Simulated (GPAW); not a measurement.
# HfSi2P4 monolayer: dipole along the normal against field, fitted and tested on a withheld row

System: HfSi2P4 monolayer, 4 P, 2 Si and 1 Hf in the cell. Cell as run: a = 3.641, b = 3.641, c = 23.493 Å, angles 90.0, 90.0, 120.0°, 7 atoms. From the study “HfSi2P4 monolayer in an electric field”.

Method: GPAW, PAW setups; layer in a repeated cell with vacuum, relaxation of atoms and in-plane cell; induced dipole against applied field (GPAW 26.7.0). Settings shared by all rows: cutoff 400 eV. The layer's cell and atoms come from the relaxation; spin-orbit coupling and temperature are left out.

The table, with one value held back:

```
field (V/Å)  dipole along the normal (e·Å)
       -0.2                        -0.1446
       -0.1                        -0.0723
      -0.05                              ?
          0                        -0.0006
       0.05                         0.0361
        0.1                         0.0723
        0.2                         0.1446
        0.3                         0.2168
```

What dipole along the normal should the row at field = -0.05 V/Å hold? Fit a suitable law to the other rows.

**Law.** In a weak field the induced dipole is proportional to the field, so the points should lie on a straight line whose intercept is the permanent dipole. In symbols, p = c0 + c1 F, with dipole along the normal in e·Å.

**Fit.** Least squares on 7 rows: the means are 0.05 for F and 0.0360429 for the value; the sums about the means are Sxx = 0.175 and Sxy = 0.12653. So c1 = Sxy/Sxx = 0.723029 and c0 = 0.0360429 − c1 × 0.05 = -1.0857e-4.

| field (V/Å) | computed | fit | computed − fit |
| --- | --- | --- | --- |
| -0.2 | -0.1446 | -0.14471 | 0.00011 |
| -0.1 | -0.0723 | -0.07241 | 0.00011 |
| 0 | -0.0006 | -0.00011 | -0.00049 |
| 0.05 | 0.0361 | 0.03604 | 0.00006 |
| 0.1 | 0.0723 | 0.07219 | 0.00011 |
| 0.2 | 0.1446 | 0.14450 | 0.00010 |
| 0.3 | 0.2168 | 0.21680 | 0.00000 |

The slope, 0.723 e Å²/V, is the response of the cell; times 14.40 eV Å it is a polarisability volume α of 10.4 Å³. Over the cell's area of 11.48 Å², 4πα/A = 11.4 Å, which in a slab model is d (1 − 1/ε).

**Prediction.** At field = -0.05 V/Å the law predicts -0.03626 e·Å. The computed value is -0.0361 e·Å, 0.00016 above the prediction. The row lies between fitted rows, so this is an interpolation. The miss is smaller than the rms residual of the fit, 0.00020.

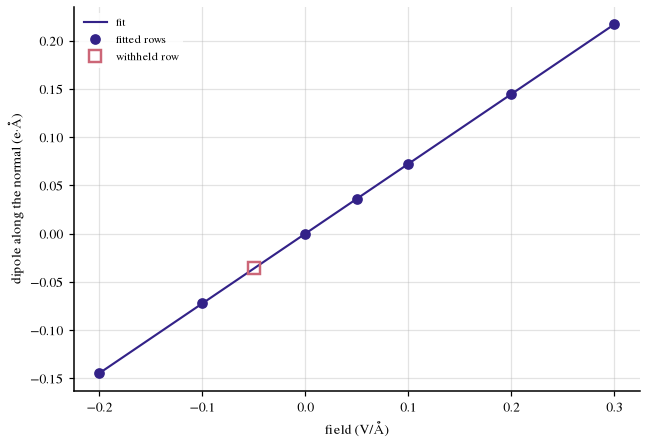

The rows, the fitted law and the withheld row.

Wall times in the study that this comes from, which may hold more runs than are used here (GPAW, whole script, PBE, HfSi2P4, 7 atoms, k-mesh 9×9, cutoff 400 eV): 8 runs, 65 s to 5 min each, on 1 thread of Arm Neoverse V1, shared host.

[Logs are printed without paths, hosts, clocks, repeated set-up lines and the standing remarks that a program may print on its own settings, such as how far it seeks lower states.]

[Hosts, paths, dates, database ids (printed as entryN), source tags and the programs' standing remarks are cut or masked in the printed files.]
